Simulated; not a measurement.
# Surface bands of Pt(111), 9 layers, H below

Aim: the slab bands of Pt(111), 9 layers, H below, with their weight on the outer layers.

Program: an electronic-structure code. Level of theory: plane-wave DFT, PBEsol, built-in PAW, in the first sound run; inputs show where later runs differ. Results are calculated unless marked as measured.

## 1. The starting structure

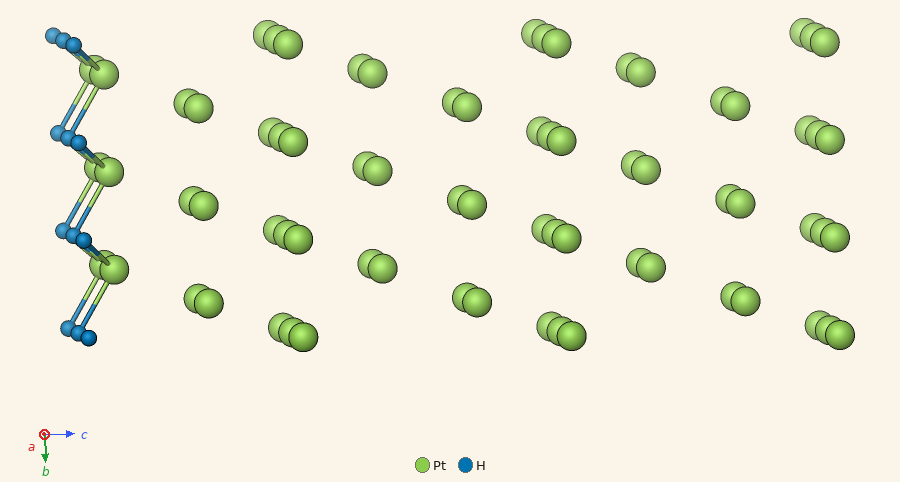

Start, viewed from the side, with the c axis across the page; platinum green, hydrogen blue. 2×3×1 cells are drawn. Bonds to atoms that aren't drawn are left out. Some periodic images of atoms are drawn too.

The cell holds 10 atoms: 9 Pt and 1 H. Cell: a = 2.772 Å, b = 2.772 Å, c = 37.006 Å, α = 90.0°, β = 90.0°, γ = 60.0°. Vacuum lies along c.

## 2. Relaxing the slab

The structure is relaxed first, because levels and dipoles at a surface follow the positions of the outer atoms.

File input.yaml:

```yaml
crystal:
  lattice:
    - [2.7718585823, 0.0, 0.0]
    - [1.3859292911, 2.4004999479, 0.0]
    - [0.0, 0.0, 37.0057044418]
  atoms:
    - { symbol: Pt, position: [0.3333333333, 0.3333333333, 0.2675263219] }
    - { symbol: Pt, position: [0.6666666667, 0.6666666667, 0.3286848133] }
    - { symbol: Pt, position: [0.0, 0.0, 0.3898433046] }
    - { symbol: Pt, position: [0.3333333333, 0.3333333333, 0.451001796] }
    - { symbol: Pt, position: [0.6666666667, 0.6666666667, 0.5121602874] }
    - { symbol: Pt, position: [0.0, 0.0, 0.5733187787] }
    - { symbol: Pt, position: [0.3333333333, 0.3333333333, 0.6344772701] }
    - { symbol: Pt, position: [0.6666666667, 0.6666666667, 0.6956357614] }
    - { symbol: Pt, position: [0.0, 0.0, 0.7567942528] }
    - { symbol: H, position: [0.0, 0.0, 0.2432057472] }
kpoints:
  mp_grid: { grid: [18, 18, 1] }
hamiltonian:
  xc: pbesol
scf:
  occupations: { method: fermi_dirac, width: 0.1 }
  convergence: { dr2_threshold: 1.0e-08 }
efield:
  axis: 3
  dipole_correction: true
  ramp_position: 0.97
  ramp_width: 0.06
relax:
  f_tol: 0.01
  max_steps: 60
  constraints: [{ sites: [2, 3, 4, 5] }]
output:
  write_potential: true
  write_density: true
  volumetric_format: npy
```

On the command line:

```sh
> dft run input.yaml --threads 4 --pin off --max-ram 12288MiB --backend cpu --events-out ev --progress --plain --runs-dir out
```

Numbers of over 12 decimals in the logs are rounded to 6 here.

Output:

```text
Engine: dft, x86_64-unknown-linux-gnu
Pseudopotentials: kind: paw
Pseudopotential: Pt, paw, valence charge 18, recommended cutoff 420 eV (normal), Pt.paw
Pseudopotential: H, paw, valence charge 1, recommended cutoff 420 eV (normal), H.paw
Functional definition: PBEsol
  exchange = pbesol_x
  correlation = pbesol_c
Crystal: 10 atoms, lattice volume = 246.230 Å³
Basis set: ecut = 420 eV, 4851 PW (Γ), exchange–correlation on 40×40×500 points (8 copies of the dense FFT grid, shifted against one another)
Bands: 98, of which v1, the nominal top of the filled ones, is band 82 counted from 1 (81 counted from 0)
Symmetry: 6 space group operations
Space group: P3m1 (ITA 156), of the structure as read, at distance tolerance 6.3e-5 Å
k-points: 37 of 324 (time reversal used)
Non-local potential: Pt, projectors of the file, l = 0: 3, l = 1: 2, l = 2: 2, l = 3: 1
Non-local potential: H, projectors of the file, l = 0: 2, l = 1: 1
PAW form: soft (Blöchl's): semilocal exchange-correlation on the pseudo side does not see the compensation charge
PAW frozen core: Pt, regenerated for the run's functional, and the local potential with it (the file was generated under x = pbe(κ = 0.804, μ = 0.219515), c = pbe(β = 0.066725))
PAW one-centre angular grid: Pt, 590 points (default); XC on 64 Gauss nodes
PAW one-centre angular grid: H, 110 points (default); XC on 64 Gauss nodes
Initial density: superposition of atomic densities (neutral atoms: chi_scale 0, normalization atom), corrected by the library's trained network
Initial wavefunctions: pseudopotential atomic-orbital guess
Functional: x = pbesol(κ = 0.804, μ = 0.123457), c = pbesol(β = 0.046)
SCF iter   1: F=—  HF=-111469.361946 eV  |F-HF|=—  |Δ(HF+E_count)|=         —  Δρ=1.32e-2  dr2=1.69e1  ethr=1.77e-3  p=-0.000 e·Å  D=-1.39e-5 V/Å  ΔV_dip=0.00 eV  dr2_dipole=1.22e1  V_vac-E_F(+/−)=5.15/5.15 eV  ⟨swp⟩=7.8  Hψ=15644  notcnv=0  defer=73
efield: sawtooth ramp at fractional position 0.9700 (set: `efield.ramp_position`, or a place that a band, a saddle search or an elastic batch's reference lends), width 0.0600; the density the first Hamiltonian is built on has a dipole p = -0.000 e·Å; the dipole correction subtracts the counter field D = -1.39e-5 V/Å, which shifts the + side's vacuum level by +0.00 eV against the − side's; the planar-averaged density in the ramp window peaks in size at 2.9e-5 e/Å³
preconditioner: auto → LDOS  [metal: Δε(μ)=0.003 eV  Ē_g=8.095 eV  σ=0.100 eV  W_gap=0.01  n_scr=30 (ndim 8)  ℏωp=22.6 eV  f_vac=0.418  D(μ)=15.14/eV (n_scr^D=188)  β→1.0]
SCF iter   2: F=—  HF=-111469.291600 eV  |F-HF|=—  |Δ(HF+E_count)|=   7.03e-2  Δρ=4.10e-3  dr2=1.16e-1  ethr=1.77e-3  p=-0.026 e·Å  D=-1.94e-2 V/Å  ΔV_dip=0.72 eV  dr2_dipole=3.09e-3  V_vac-E_F(+/−)=5.83/5.11 eV  ⟨swp⟩=2.1  Hψ=4382  notcnv=0  defer=101
SCF iter   3: F=—  HF=-111469.288867 eV  |F-HF|=—  |Δ(HF+E_count)|=   2.73e-3  Δρ=2.37e-3  dr2=3.40e-2  ethr=7.13e-5  p=-0.020 e·Å  D=-1.46e-2 V/Å  ΔV_dip=0.54 eV  dr2_dipole=1.68e-4  V_vac-E_F(+/−)=5.73/5.19 eV  ⟨swp⟩=2.5  Hψ=6530  notcnv=0  defer=160
SCF iter   4: F=—  HF=-111469.284059 eV  |F-HF|=—  |Δ(HF+E_count)|=   4.81e-3  Δρ=6.28e-4  dr2=5.59e-3  ethr=2.09e-5  p=-0.023 e·Å  D=-1.70e-2 V/Å  ΔV_dip=0.63 eV  dr2_dipole=1.96e-6  V_vac-E_F(+/−)=5.79/5.16 eV  ⟨swp⟩=2.1  Hψ=5580  notcnv=0  defer=160
SCF iter   5: F=—  HF=-111469.283878 eV  |F-HF|=—  |Δ(HF+E_count)|=   1.81e-4  Δρ=2.55e-4  dr2=1.40e-3  ethr=3.43e-6  p=-0.023 e·Å  D=-1.70e-2 V/Å  ΔV_dip=0.63 eV  dr2_dipole=9.07e-8  V_vac-E_F(+/−)=5.79/5.16 eV  ⟨swp⟩=2.1  Hψ=5026  notcnv=0  defer=160
SCF iter   6: F=—  HF=-111469.283828 eV  |F-HF|=—  |Δ(HF+E_count)|=   5.01e-5  Δρ=1.16e-4  dr2=1.45e-4  ethr=8.58e-7  p=-0.023 e·Å  D=-1.70e-2 V/Å  ΔV_dip=0.63 eV  dr2_dipole=2.09e-7  V_vac-E_F(+/−)=5.80/5.17 eV  ⟨swp⟩=1.8  Hψ=4284  notcnv=0  defer=160
SCF iter   7: F=—  HF=-111469.283847 eV  |F-HF|=—  |Δ(HF+E_count)|=   1.93e-5  Δρ=4.01e-5  dr2=1.53e-5  ethr=8.89e-8  p=-0.023 e·Å  D=-1.70e-2 V/Å  ΔV_dip=0.63 eV  dr2_dipole=1.33e-7  V_vac-E_F(+/−)=5.80/5.17 eV  ⟨swp⟩=2.1  Hψ=4812  notcnv=0  defer=160
SCF iter   8: F=—  HF=-111469.283820 eV  |F-HF|=—  |Δ(HF+E_count)|=   2.66e-5  Δρ=2.12e-5  dr2=3.72e-6  ethr=9.37e-9  p=-0.023 e·Å  D=-1.71e-2 V/Å  ΔV_dip=0.63 eV  dr2_dipole=6.59e-10  V_vac-E_F(+/−)=5.80/5.17 eV  ⟨swp⟩=2.1  Hψ=4740  notcnv=0  defer=160
SCF iter   9: F=—  HF=-111469.283682 eV  |F-HF|=—  |Δ(HF+E_count)|=   1.38e-4  Δρ=7.21e-6  dr2=4.41e-7  ethr=2.28e-9  p=-0.023 e·Å  D=-1.71e-2 V/Å  ΔV_dip=0.63 eV  dr2_dipole=1.23e-9  V_vac-E_F(+/−)=5.80/5.17 eV  ⟨swp⟩=1.6  Hψ=4391  notcnv=0  defer=113
SCF iter  10: F=—  HF=-111469.283682 eV  |F-HF|=—  |Δ(HF+E_count)|=   1.03e-8  Δρ=3.40e-6  dr2=5.93e-8  ethr=2.71e-10  p=-0.023 e·Å  D=-1.71e-2 V/Å  ΔV_dip=0.63 eV  dr2_dipole=4.59e-9  V_vac-E_F(+/−)=5.80/5.17 eV  ⟨swp⟩=2.1  Hψ=5130  notcnv=0  defer=108
SCF iter  11: F=—  HF=-111469.283682 eV  |F-HF|=—  |Δ(HF+E_count)|=   4.94e-8  Δρ=7.44e-7  dr2=1.05e-8  ethr=6.13e-12  p=-0.023 e·Å  D=-1.71e-2 V/Å  ΔV_dip=0.63 eV  dr2_dipole=9.70e-10  V_vac-E_F(+/−)=5.80/5.17 eV  ⟨swp⟩=10.2  Hψ=25846  notcnv=0
SCF iter  12: F=-111469.283682 eV  HF=-111469.283682 eV  |F-HF|=2.62e-10  |Δ(HF+E_count)|=   2.88e-8  Δρ=2.88e-7  dr2=1.01e-9  ethr=6.13e-12  p=-0.023 e·Å  D=-1.71e-2 V/Å  ΔV_dip=0.63 eV  dr2_dipole=1.97e-10  V_vac-E_F(+/−)=5.80/5.17 eV  ⟨swp⟩=8.9  Hψ=21448  notcnv=0
SCF 1 converged in 12 iterations: F = -111469.283682 eV  dr2 = 1.01e-9
  greatest PAW one-centre occupation: 1.000 electrons in one spin orbital (limit 2), on the Pt atom at site 6 (counted from 0), in its partial waves of l = 0
relax step   1: F+E_penalty+E_count = -111469.28368210 eV  Δ(F+E_penalty+E_count) = +0.000e0 eV  max|allowed force component| = 4.254e-1 eV/Å  Δτ_max = 0.0000 Å  (12 SCF iters, accepted)
Initial density: handed on by an earlier stage of this run
Initial wavefunctions: those handed on with the density
iter 1 solved again at ethr=1.02e-4 eV; its pass at ethr=3.10e-3 eV (dr2=1.66e-1 eV) is discarded
SCF iter   1: F=—  HF=-111469.316337 eV  |F-HF|=—  |Δ(HF+E_count)|=         —  Δρ=8.55e-3  dr2=1.58e-1  ethr=1.02e-4  p=-0.023 e·Å  D=-1.71e-2 V/Å  ΔV_dip=0.63 eV  dr2_dipole=5.58e-5  V_vac-E_F(+/−)=5.80/5.17 eV  ⟨swp⟩=2.0  Hψ=14288  notcnv=0  defer=158
[...]
SCF iter   9: F=—  HF=-111469.305634 eV  |F-HF|=—  |Δ(HF+E_count)|=   6.55e-8  Δρ=1.68e-6  dr2=4.52e-8  ethr=2.15e-10  p=-0.023 e·Å  D=-1.71e-2 V/Å  ΔV_dip=0.63 eV  dr2_dipole=5.86e-9  V_vac-E_F(+/−)=5.80/5.17 eV  ⟨swp⟩=1.7  Hψ=4010  notcnv=0  defer=164
SCF iter  10: F=-111469.305634 eV  HF=-111469.305634 eV  |F-HF|=1.70e-9  |Δ(HF+E_count)|=   2.52e-9  Δρ=8.55e-7  dr2=6.52e-9  ethr=6.13e-12  p=-0.023 e·Å  D=-1.71e-2 V/Å  ΔV_dip=0.63 eV  dr2_dipole=1.07e-9  V_vac-E_F(+/−)=5.80/5.17 eV  ⟨swp⟩=9.6  Hψ=24448  notcnv=0
SCF 3 converged in 10 iterations: F = -111469.305634 eV  dr2 = 6.52e-9
relax step   3: F+E_penalty+E_count = -111469.30563353 eV  Δ(F+E_penalty+E_count) = -1.365e-2 eV  max|allowed force component| = 7.116e-2 eV/Å  Δτ_max = 0.0964 Å  (10 SCF iters, accepted)
SCF iter   1: F=—  HF=-111469.306447 eV  |F-HF|=—  |Δ(HF+E_count)|=         —  Δρ=6.62e-4  dr2=9.49e-4  ethr=1.00e-5  p=-0.023 e·Å  D=-1.71e-2 V/Å  ΔV_dip=0.63 eV  dr2_dipole=1.05e-4  V_vac-E_F(+/−)=5.80/5.17 eV  ⟨swp⟩=3.1  Hψ=7191  notcnv=0  defer=167
efield: sawtooth ramp at fractional position 0.9700 (set: `efield.ramp_position`, or a place that a band, a saddle search or an elastic batch's reference lends), width 0.0600; the density the first Hamiltonian is built on has a dipole p = -0.023 e·Å; the dipole correction subtracts the counter field D = -1.71e-2 V/Å, which shifts the + side's vacuum level by +0.63 eV against the − side's; the planar-averaged density in the ramp window peaks in size at 7.4e-7 e/Å³
preconditioner: auto → LDOS  [metal: Δε(μ)=0.009 eV  Ē_g=8.127 eV  σ=0.100 eV  W_gap=0.02  n_scr=30 (ndim 8)  ℏωp=22.6 eV  f_vac=0.415  D(μ)=15.18/eV (n_scr^D=188)  β→1.0]
SCF iter   2: F=—  HF=-111469.306374 eV  |F-HF|=—  |Δ(HF+E_count)|=   7.36e-5  Δρ=2.87e-4  dr2=4.99e-4  ethr=5.82e-7  p=-0.023 e·Å  D=-1.70e-2 V/Å  ΔV_dip=0.63 eV  dr2_dipole=2.97e-5  V_vac-E_F(+/−)=5.80/5.17 eV  ⟨swp⟩=2.9  Hψ=7449  notcnv=0  defer=167
SCF iter   3: F=—  HF=-111469.306283 eV  |F-HF|=—  |Δ(HF+E_count)|=   9.04e-5  Δρ=1.02e-4  dr2=9.76e-5  ethr=3.06e-7  p=-0.023 e·Å  D=-1.68e-2 V/Å  ΔV_dip=0.62 eV  dr2_dipole=3.25e-7  V_vac-E_F(+/−)=5.80/5.18 eV  ⟨swp⟩=2.5  Hψ=6096  notcnv=0  defer=167
SCF iter   4: F=—  HF=-111469.306280 eV  |F-HF|=—  |Δ(HF+E_count)|=   2.97e-6  Δρ=2.19e-5  dr2=2.19e-6  ethr=5.99e-8  p=-0.023 e·Å  D=-1.70e-2 V/Å  ΔV_dip=0.63 eV  dr2_dipole=3.65e-7  V_vac-E_F(+/−)=5.80/5.17 eV  ⟨swp⟩=2.7  Hψ=5696  notcnv=0  defer=167
SCF iter   5: F=—  HF=-111469.306115 eV  |F-HF|=—  |Δ(HF+E_count)|=   1.66e-4  Δρ=8.24e-6  dr2=7.08e-7  ethr=1.34e-9  p=-0.023 e·Å  D=-1.70e-2 V/Å  ΔV_dip=0.63 eV  dr2_dipole=1.29e-7  V_vac-E_F(+/−)=5.80/5.17 eV  ⟨swp⟩=2.8  Hψ=6903  notcnv=0  defer=167
SCF iter   6: F=—  HF=-111469.306115 eV  |F-HF|=—  |Δ(HF+E_count)|=   5.63e-8  Δρ=3.98e-6  dr2=2.13e-7  ethr=4.34e-10  p=-0.023 e·Å  D=-1.70e-2 V/Å  ΔV_dip=0.63 eV  dr2_dipole=3.44e-8  V_vac-E_F(+/−)=5.80/5.17 eV  ⟨swp⟩=2.0  Hψ=4723  notcnv=0  defer=167
SCF iter   7: F=—  HF=-111469.306115 eV  |F-HF|=—  |Δ(HF+E_count)|=   6.60e-8  Δρ=1.53e-6  dr2=2.65e-8  ethr=1.31e-10  p=-0.023 e·Å  D=-1.70e-2 V/Å  ΔV_dip=0.63 eV  dr2_dipole=5.30e-9  V_vac-E_F(+/−)=5.80/5.17 eV  ⟨swp⟩=1.5  Hψ=3946  notcnv=0  defer=167
SCF iter   8: F=-111469.306115 eV  HF=-111469.306115 eV  |F-HF|=3.51e-9  |Δ(HF+E_count)|=   2.05e-8  Δρ=6.42e-7  dr2=3.67e-9  ethr=6.13e-12  p=-0.023 e·Å  D=-1.70e-2 V/Å  ΔV_dip=0.63 eV  dr2_dipole=6.39e-11  V_vac-E_F(+/−)=5.80/5.17 eV  ⟨swp⟩=9.9  Hψ=24643  notcnv=0
SCF 4 converged in 8 iterations: F = -111469.306115 eV  dr2 = 3.67e-9
relax step   4: F+E_penalty+E_count = -111469.30611478 eV  Δ(F+E_penalty+E_count) = -4.812e-4 eV  max|allowed force component| = 1.282e-3 eV/Å  Δτ_max = 0.0135 Å  (8 SCF iters, accepted)
NSCF: frozen V_eff on 37 k-points
the band table was solved once a step of the walk had ended and its energy, with any forces and stress, was formed, with the checks that follow a solve (18345 applications of the Hamiltonian). They found nothing against the state; the energy, forces and stress were not computed again (output.eigenvalues in the input reference)
WARN: The output density's exchange-correlation potential varies sharply where the density is thin. Do not read a vacuum level from v_tot or v_xc, or from such a field of the output density. On a cell that repeats whose density bears no net charge and no dipole along the vacuum's axis use v_es (v_loc + v_h of the components); under efield.dipole_correction with no amplitude use v_es + v_field, which holds any externa [...]
SCF converged after 8 iterations
Free energy (F): -111469.306115 eV
Harris-Foulkes:  -111469.306115 eV  (|F-HF|=3.51e-9)
Internal energy: -111468.825168 eV  (E = F + TS)
E sigma→0 (E₀):  -111469.065641 eV
Entropy (-TS):   -0.480947 eV (-48.095 meV/atom)
Fermi energy:    10.432452 eV
Dipole field:    D = -0.017040 V/Å  (p = -0.023188 e·Å, saw-weighted, corrected)
Work function:   Φ+ = 5.8000 eV   Φ− = 5.1694 eV
Levels:          The Fermi level and band energies are counted from a zero that moves with the ramp; work functions are not
--- Per-component energies (eV) ---
  E_band       = -3242.010544
  E_kinetic    = 5752.635628
  E_local      = -459481.938533  (includes V_loc(G=0)·N_el)
  E_nonlocal   = 1828.822125
  E_hartree    = 227004.193190
  E_xc         = -2350.493658
  E_vxc        = -2731.303388  (∫ρ·V_xc dr)
  E_paw        = -83847.585893  (= ΣΔE_a)
  E_vpaw       = -2619.657200  (= ΣTr[D̂ρ^β])
  E_aug_tail   = 0.000708  (compensation charges beyond the density's cutoff)
  E_efield     = 0.000198  (sawtooth field / dipole correction)
  E_vefield    = 1.039625  (∫n·V_field dr)
  E_ewald      = 199622.958237
  E_core_change = 2.582831  (= ΣΔE_core)
  E_smearing   = -0.480947  (= −TS)
  E_closure    = 0.000000  (closes the sum)
  Σ components = -111469.306115   (vs F -111469.306115, Δ=0.00e0)
--- Forces (eV/Å), atoms counted from 1 ---
  atom   1  Pt    -0.00000000     0.00000000    -0.00040559
  atom   2  Pt    -0.00000000     0.00000000    -0.00128234
  atom   3  Pt    -0.00000000     0.00000000     0.04186768
  atom   4  Pt     0.00000000     0.00000000    -0.03558682
  atom   5  Pt     0.00000000     0.00000000     0.00142342
  atom   6  Pt     0.00000000     0.00000000    -0.00687785
  atom   7  Pt     0.00000000     0.00000000     0.00043841
  atom   8  Pt     0.00000000    -0.00000000     0.00091431
  atom   9  Pt     0.00000000    -0.00000000    -0.00089405
  atom  10  H      0.00000000     0.00000000     0.00039858
  max |Σ_I F_I| component: 4.24e-6 eV/Å
--- Band table (eV; the first three rows and the last of 37) ---
  k-point 0: bands = [... 78 lower, 8.9271, 9.1541, 9.1541, 9.2625, 9.5010, 9.5010, 9.8985, 9.8985, ... 12 higher]
  k-point 1: bands = [... 78 lower, 8.9555, 8.9848, 9.1701, 9.2711, 9.5099, 9.6049, 9.8326, 9.9056, ... 12 higher]
  k-point 2: bands = [... 78 lower, 8.9892, 9.0073, 9.2072, 9.2264, 9.5306, 9.6623, 9.9230, 10.2642, ... 12 higher]
  k-point 36: bands = [... 78 lower, 10.2004, 10.2234, 10.2431, 13.9519, 14.5814, 14.8359, 14.9100, 14.9669, ... 12 higher]
--- Relaxed structure (4 steps of the walk, 4 accepted, 0 SCFs on fresh bases) ---
  F+E_penalty+E_count = -111469.30611478 eV   max|allowed force component| = 1.282e-3 eV/Å
  atoms:
    - { symbol: Pt, position: [0.333333, 0.333333, 0.265167] }
    - { symbol: Pt, position: [0.666667, 0.666667, 0.328432] }
    - { symbol: Pt, position: [0.0, 0.0, 0.3898433046] }
    - { symbol: Pt, position: [0.333333, 0.333333, 0.451001796] }
    - { symbol: Pt, position: [0.666667, 0.666667, 0.5121602874] }
    - { symbol: Pt, position: [0.0, 0.0, 0.5733187787] }
    - { symbol: Pt, position: [0.333333, 0.333333, 0.634282] }
    - { symbol: Pt, position: [0.666667, 0.666667, 0.695121] }
    - { symbol: Pt, position: [0, 0, 0.756668] }
    - { symbol: H, position: [8.73941195905906e-19, 8.739411958743652e-19, 0.240142] }
```

Wall time 49 s (4 threads of Intel Xeon 6975P-C (Granite Rapids), shared host); peak memory 1.2 GiB; 3.2 min of CPU time.

Step by step:

```
step  energy less that of the first step (eV)  largest force component (eV/Å)
   1                                   0.0000                          0.4254
   2                                  -0.0083                          0.3061
   3                                  -0.0220                          0.0712
   4                                  -0.0224                          0.0013
```

The run keeps the 6 symmetry operations that it works with, so distortions that break them were not tested.

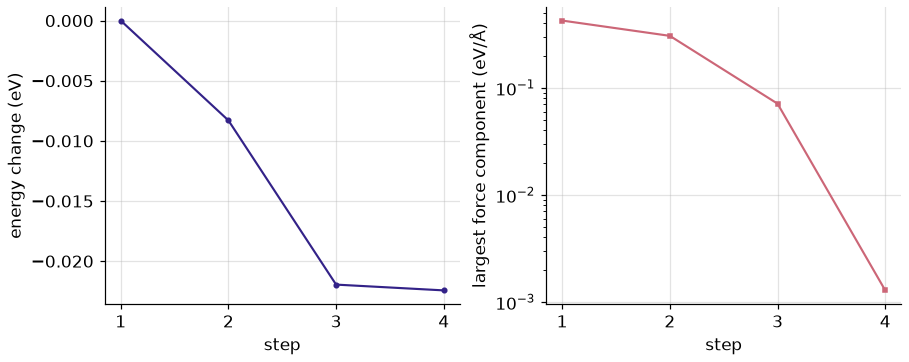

Energy and largest force along the relaxation.

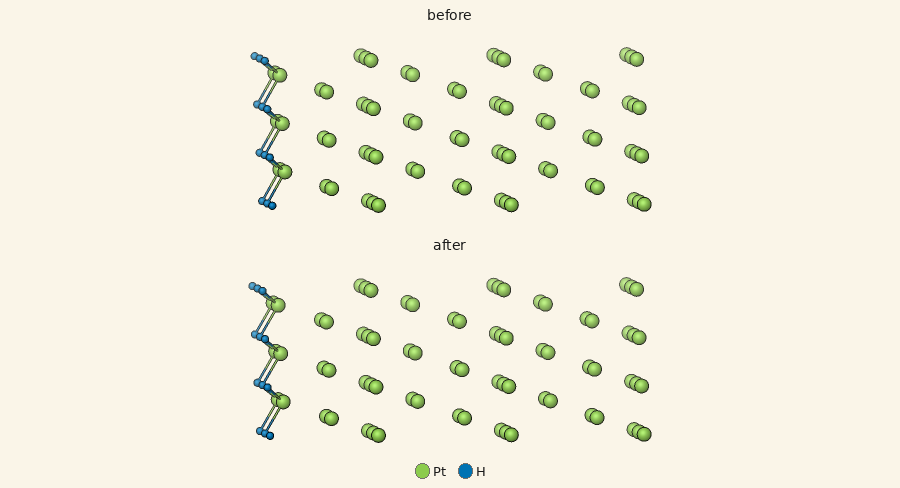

Before and after, at one scale. Bonds to atoms that aren't drawn are left out.

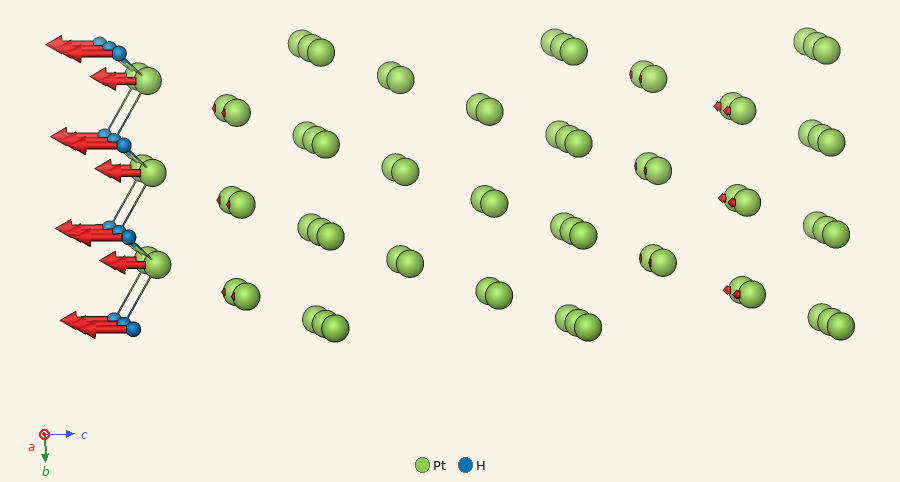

Displacements in the relaxation, exaggerated; the longest in the cell stands for 0.11 Å. Bonds to atoms that aren't drawn are left out. 2×3×1 cells are drawn. Some periodic images of atoms are drawn too.

The atoms that moved most (Å):

```
atom     dx     dy      dz  length
 H10  0.000  0.000  -0.113   0.113
 Pt1  0.000  0.000  -0.087   0.087
 Pt8  0.000  0.000  -0.019   0.019
 Pt2  0.000  0.000  -0.009   0.009
 Pt7  0.000  0.000  -0.007   0.007
```

The relaxed structure:

```cif
data_structure
_symmetry_space_group_name_H-M 'P 1'
_symmetry_Int_Tables_number 1
_cell_length_a 2.7719
_cell_length_b 2.7719
_cell_length_c 37.0057
_cell_angle_alpha 90.000
_cell_angle_beta 90.000
_cell_angle_gamma 60.000
_cell_volume 246.23
loop_
_atom_site_label
_atom_site_type_symbol
_atom_site_fract_x
_atom_site_fract_y
_atom_site_fract_z
_atom_site_occupancy
Pt1 Pt 0.33333 0.33333 0.26517 1
Pt2 Pt 0.66667 0.66667 0.32843 1
Pt3 Pt 0.00000 0.00000 0.38984 1
Pt4 Pt 0.33333 0.33333 0.45100 1
Pt5 Pt 0.66667 0.66667 0.51216 1
Pt6 Pt 0.00000 0.00000 0.57332 1
Pt7 Pt 0.33333 0.33333 0.63428 1
Pt8 Pt 0.66667 0.66667 0.69512 1
Pt9 Pt 0.00000 0.00000 0.75667 1
H10 H 0.00000 0.00000 0.24014 1
```

Numbers from this step:

| Property | Result |
| --- | --- |
| energy at zero smearing | -111469.0656 eV |
| work function, upper face | 5.800 eV |
| work function, lower face | 5.169 eV |
| dipole along the normal | -0.02319 e·Å |
| step between the vacuum levels | 0.6306 eV |

The relaxation took 4 steps and lowered the energy by 0.022 eV; the largest force on the free atoms ends at 0.0013 eV/Å.

The work function of the upper face is 5.80 eV.

(Continued in part 2 of 3.)

[Logs are printed without paths, hosts, clocks, repeated set-up lines and the standing remarks that a program may print on its own settings, such as how far it seeks lower states.]

[Hosts, paths, dates, database ids (printed as entryN), source tags and the programs' standing remarks are cut or masked in the printed files.]

[Maps of the electrostatic potential energy from the program leave out the sawtooth potential of an applied field or a dipole correction, so their vacuum need not be flat; planar profiles and work functions include it.]
